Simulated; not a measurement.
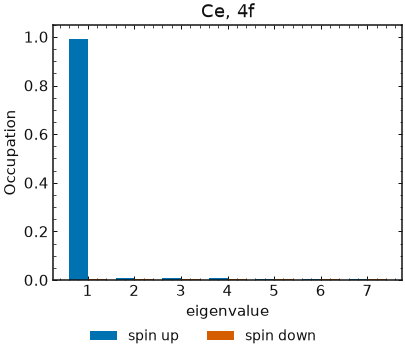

Eigenvalues of the local occupation matrix of the f shell (Löwdin-orthogonalised atomic projectors).

Structure: CeAg3, space group Pm-3m, 4 atoms in the cell, AuCu3 type; a = 4.35 Å, b = 4.35 Å, c = 4.35 Å, α = 90.00°, β = 90.00°, γ = 90.00°.

DFT PBE+U, scalar-relativistic, plane waves, PAW, Ueff = 5 eV on Ce f, spin-polarised, 4×4×4 k mesh, 420 eV cutoff, Gaussian smearing of 0.05 eV.

Q: How many states of the shell are filled, counting eigenvalues over 0.6?

A: Counting eigenvalues over 0.6 as filled, Ce has 1 filled f state (f¹), 1 up and 0 down; the eigenvalues sum to 1.1.

The run may have settled in a state above the lowest, so this need not be the ground state. The structure was built from a prototype or by substitution, so it need not be a known phase. The k mesh is coarse for this system. The cell is at 11 GPa in this functional.

Timing: the PBE+U single point behind this (4 atoms in its input) took 5.4 s of wall time on 2 threads of Arm Neoverse V2, with a peak memory of 0.47 GiB. The host was shared, so the time is rough. The program was a development build.
